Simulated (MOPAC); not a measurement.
**MNDO run of C3H4F2 (SMILES C/C(F)=C/F)**

Aim: the electrostatic solvation energy at fixed shape (COSMO, chloroform) of C3H4F2 at MNDO, from 2 runs. 

Program for the calculation: MOPAC 23.2.5.

5 further runs of the same task are left out: 1 that didn't finish, 4 set aside as unsound or not needed.

## (1) Starting point

C3H4F2 has 9 atoms, charge 0, and is taken as a singlet. SMILES: `C/C(F)=C/F`. Geometry: relaxed at PBE0-D4/def2-TZVP.

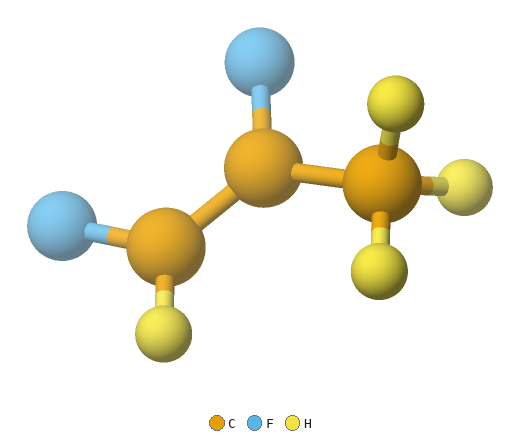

The structure, seen from a chosen angle (carbon amber, fluorine blue, hydrogen yellow).

## (2) Energy and gradient at MNDO

File c3h4f2.mop:

```
MNDO 1SCF BONDS DISP GRADIENTS AUX(PRECISION=6) THREADS=1
C3H4F2

C 0.766000 1 -0.538500 1 0.678800 1
C 0.118800 1 0.302000 1 -0.350000 1
F 0.973700 1 0.962100 1 -1.142100 1
C -1.184900 1 0.440400 1 -0.533100 1
F -1.690600 1 1.221500 1 -1.488200 1
H 1.405700 1 -1.291600 1 0.210700 1
H 1.392600 1 0.072900 1 1.333800 1
H 0.016700 1 -1.045800 1 1.286400 1
H -1.924000 1 -0.065400 1 0.072700 1
```

Launch:

```bash
mopac c3h4f2.mop
```

c3h4f2.out:

```text
MOPAC v23.2.5
MNDO CALCULATION RESULTS
[...]
           Empirical Formula: C3 H4 F2  =     9 atoms
      MOLECULAR POINT GROUP   :   Cs
[...]
     SCF FIELD WAS ACHIEVED
[...]
                              SUM =        -86.67257 KCAL/MOL = FINAL HEAT OF FORMATION
          TOTAL ENERGY            =      -1399.16016 EV
          ELECTRONIC ENERGY       =      -3693.62201 EV
          CORE-CORE REPULSION     =       2294.46185 EV
          COSMO AREA              =        106.45 SQUARE ANGSTROMS
          COSMO VOLUME            =         90.00 CUBIC ANGSTROMS
          GRADIENT NORM           =        123.99144          =       41.33048 PER ATOM
          IONIZATION POTENTIAL    =         10.322747 EV
          HOMO LUMO ENERGIES (EV) =        -10.323  0.032
          NO. OF FILLED LEVELS    =         15
          MOLECULAR WEIGHT        =         78.0614         POINT GROUP:  Cs
[...]
                             CARTESIAN COORDINATES
   1    C        0.766000000    -0.538500000     0.678800000
   2    C        0.118800000     0.302000000    -0.350000000
   3    F        0.973700000     0.962100000    -1.142100000
   4    C       -1.184900000     0.440400000    -0.533100000
   5    F       -1.690600000     1.221500000    -1.488200000
   6    H        1.405700000    -1.291600000     0.210700000
   7    H        1.392600000     0.072900000     1.333800000
   8    H        0.016700000    -1.045800000     1.286400000
   9    H       -1.924000000    -0.065400000     0.072700000
           Empirical Formula: C3 H4 F2  =     9 atoms
      MOLECULAR POINT GROUP   :   Cs
[...]
              NET ATOMIC CHARGES AND DIPOLE CONTRIBUTIONS
  ATOM NO.   TYPE          CHARGE      No. of ELECS.   s-Pop       p-Pop
    1          C           0.058187        3.9418     1.19688     2.74493
    2          C           0.054465        3.9455     1.18049     2.76505
    3          F          -0.182838        7.1828     1.88323     5.29961
    4          C           0.108874        3.8911     1.18461     2.70652
    5          F          -0.178961        7.1790     1.88083     5.29813
    6          H           0.020804        0.9792     0.97920
    7          H           0.020807        0.9792     0.97919
    8          H           0.008357        0.9916     0.99164
    9          H           0.090305        0.9097     0.90969
 DIPOLE           X         Y         Z       TOTAL
 POINT-CHG.    -0.331    -1.928     2.339     3.049
 HYBRID        -0.082    -0.061     0.073     0.126
 SUM           -0.412    -1.989     2.413     3.154
[...]
 * JOB ENDED NORMALLY *
[...]
```

Run time: 0.04 s. Hardware: 1 thread of Arm Neoverse N1, shared host.

## (3) The charge distribution at MNDO (COSMO chloroform)

File input.mop:

```
1SCF EPS=4.71 ESP LOCALIZE PRECISE ENPART CHARGE=0 MNDO AUX(PRECISION=6) THREADS=1


C     0.000000  0    0.000000  0    0.000000  0   0   0   0
C     1.477747  1    0.000000  0    0.000000  0   1   0   0
F     1.339406  1  114.361100  1    0.000000  0   2   1   0
C     1.323750  1  119.687890  1  179.991910  1   2   3   1
F     1.333441  1  122.263750  1    0.012430  1   4   2   3
H     1.093386  1  110.483570  1  120.383110  1   1   2   4
H     1.093372  1  107.838400  1 -120.844790  1   1   6   2
H     1.089946  1  108.680560  1  117.644070  1   1   7   6
H     1.081247  1  123.147970  1  179.992760  1   4   2   3
```

Launch:

```bash
mopac input.mop
```

input.out:

```text
MOPAC v23.2.5
MNDO CALCULATION RESULTS
[...]
           Empirical Formula: C3 H4 F2  =     9 atoms
      MOLECULAR POINT GROUP   :   Cs
[...]
     SCF FIELD WAS ACHIEVED
[...]
          FINAL HEAT OF FORMATION =        -89.61004 KCAL/MOL =    -374.92841 KJ/MOL
          VAN DER WAALS AREA      =        106.45 SQUARE ANGSTROMS
          DIELECTRIC ENERGY       =         -0.13924 EV
          COSMO AREA              =        106.45 SQUARE ANGSTROMS
          COSMO VOLUME            =         90.10 CUBIC ANGSTROMS
          IONIZATION POTENTIAL    =         10.234094 EV
          HOMO LUMO ENERGIES (EV) =        -10.234  0.174
          NO. OF FILLED LEVELS    =         15
          MOLECULAR WEIGHT        =         78.0614         POINT GROUP:  Cs
[...]
                             CARTESIAN COORDINATES
   1    C        0.000000000     0.000000000     0.000000000
   2    C        1.477747000     0.000000000     0.000000000
   3    F        2.030233279     1.220150542     0.000000000
   4    C        2.254911743    -1.071601138    -0.000162375
   5    F        3.585592443    -0.985847018    -0.000083923
   6    H       -0.382618151     0.517912778     0.883664331
   7    H       -0.382689029     0.517862696    -0.883645667
   8    H       -0.383379377    -1.020295317     0.000044081
   9    H        1.869171889    -2.081700058    -0.000057196
           Empirical Formula: C3 H4 F2  =     9 atoms
      MOLECULAR POINT GROUP   :   Cs
[...]
              NET ATOMIC CHARGES AND DIPOLE CONTRIBUTIONS
  ATOM NO.   TYPE          CHARGE      No. of ELECS.   s-Pop       p-Pop
    1          C           0.058419        3.9416     1.19685     2.74473
    2          C           0.054128        3.9459     1.18167     2.76420
    3          F          -0.202323        7.2023     1.88191     5.32042
    4          C           0.117022        3.8830     1.18734     2.69564
    5          F          -0.197787        7.1978     1.87956     5.31823
    6          H           0.021194        0.9788     0.97881
    7          H           0.021040        0.9790     0.97896
    8          H           0.018335        0.9817     0.98166
    9          H           0.109971        0.8900     0.89003
 DIPOLE           X         Y         Z       TOTAL
 POINT-CHG.    -2.852    -1.936     0.001     3.447
 HYBRID         0.004    -0.064     0.000     0.065
 SUM           -2.848    -2.000     0.001     3.480
[...]
 * JOB ENDED NORMALLY *
[...]
```

Run time: 0.1 s. Hardware: 1 thread of Arm Neoverse N1, shared host.

Atomic charges (e):

| atom | program's own | ESP |
| --- | --- | --- |
| C1 | +0.058 | -0.504 |
| C2 | +0.054 | +0.330 |
| F3 | -0.202 | -0.320 |
| C4 | +0.117 | +0.054 |
| F5 | -0.198 | -0.300 |
| H6 | +0.021 | +0.182 |
| H7 | +0.021 | +0.182 |
| H8 | +0.018 | +0.137 |
| H9 | +0.110 | +0.239 |

## (4) Outcome

Level: MNDO.

```
                                            quantity           value
                             gas phase: total energy    -51.41819 Eh
                            gas phase: dipole moment          3.15 D
                              gas phase: HOMO energy       -10.32 eV
                              gas phase: LUMO energy         0.03 eV
                            gas phase: HOMO–LUMO gap        10.36 eV
gas phase: heat of formation at this unrelaxed shape  -86.7 kcal/mol
                 gas phase: largest force on an atom      3.670 eV/Å
                    COSMO, chloroform: dipole moment          3.48 D
                      COSMO, chloroform: HOMO energy       -10.23 eV
                      COSMO, chloroform: LUMO energy         0.17 eV
                    COSMO, chloroform: HOMO–LUMO gap        10.41 eV
                COSMO, chloroform: heat of formation  -89.6 kcal/mol
    energy change from gas to solvent at fixed shape       -0.127 eV
```

**Reading.** The solvent model (COSMO, chloroform) lowers the energy by 0.13 eV (−2.9 kcal/mol) at the same shape. It holds the electrostatic part alone, without cavity or dispersion terms. The largest force (gas phase) is 3.67 eV/Å: the shape isn't a stationary point for this species at this level.
